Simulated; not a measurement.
# AlIn2As3: the cost of one run

Program: an electronic-structure code. Level of theory: DFT PBE, scalar-relativistic, plane waves, PAW. These are calculated values, not measurements.

2 further runs of the same task are left out: 1 that didn't finish, 1 set aside as unsound or not needed. Runs told in other sessions of the task aren't counted.

## Step 1: The system as given

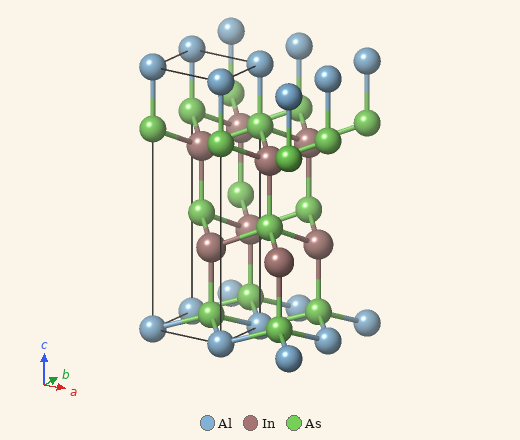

The starting structure, seen slightly off an axis (aluminium light blue, indium brown, arsenic green). 2×2×1 cells are drawn. Atoms on the faces are drawn again on the opposite ones.

Structure file:

```cif
data_structure
_symmetry_space_group_name_H-M 'P 1'
_symmetry_Int_Tables_number 1
_cell_length_a 4.2628
_cell_length_b 4.2628
_cell_length_c 10.4625
_cell_angle_alpha 90.000
_cell_angle_beta 90.000
_cell_angle_gamma 120.000
_cell_volume 164.65
loop_
_atom_site_label
_atom_site_type_symbol
_atom_site_fract_x
_atom_site_fract_y
_atom_site_fract_z
_atom_site_occupancy
Al1 Al 0.00000 0.00000 0.00013 1
In1 In 0.33333 0.66667 0.67236 1
In2 In 0.66667 0.33333 0.32625 1
As1 As 0.00000 0.00000 0.76370 1
As2 As 0.33333 0.66667 0.41785 1
As3 As 0.66667 0.33333 0.06971 1
```

The cell was relaxed beforehand at this level, from a generated guess; it is a trial structure. At a tolerance of 0.05 Å it has space group P3m1 (No. 156); it has 27.44 Å³/atom, an uncorrected energy of -0.30 eV/atom over the elements.

## Step 2: Electronic structure at the relaxed geometry

Contents of input.yaml:

```yaml
crystal:
  lattice:
    - [4.2628176885, -2.89e-08, 0.0]
    - [-2.1314088193, 3.6917084244, 0.0]
    - [0.0, 0.0, 10.462521]
  atoms:
    - { symbol: Al, position: [0.0, 0.0, 0.000129] }
    - { symbol: In, position: [0.3333333333, 0.6666666667, 0.672363] }
    - { symbol: In, position: [0.6666666667, 0.3333333333, 0.326249] }
    - { symbol: As, position: [0.0, 0.0, 0.763704] }
    - { symbol: As, position: [0.3333333333, 0.6666666667, 0.41785] }
    - { symbol: As, position: [0.6666666667, 0.3333333333, 0.069706] }
basis:
  ecutwfc: 420
kpoints:
  mp_grid: { grid: [12, 12, 4] }
  band_path:
    path:
      - [[0.0, 0.0, 0.0], [0.5, 0.0, 0.0], [0.33333333, 0.33333333, 0.0], [0.0, 0.0, 0.0], [0.0, 0.0, 0.5], [0.5, 0.0, 0.5], [0.33333333, 0.33333333, 0.5], [0.0, 0.0, 0.5]]
      - [[0.5, 0.0, 0.5], [0.5, 0.0, 0.0]]
      - [[0.33333333, 0.33333333, 0.5], [0.33333333, 0.33333333, 0.0]]
    npoints: 14
hamiltonian:
  xc: pbe
scf:
  occupations: { method: gaussian, width: 0.1 }
  n_extra_bands: 15
output:
  forces: true
  stress: true
  eigenvalues: true
  populations: true
  dos: { projected: true, de: 0.02, nscf_kmesh: { grid: [15, 15, 5] } }
  bader: true
```

Started as:

```sh
$ dft run input.yaml --threads 4 --pin off --max-ram 8192MiB --backend cpu --events-out ev --progress --plain --runs-dir out
```

Q: Estimate wall time and peak memory on 4 threads of Arm Neoverse N1, shared host.

About 2 min, with a peak of 1 GiB.
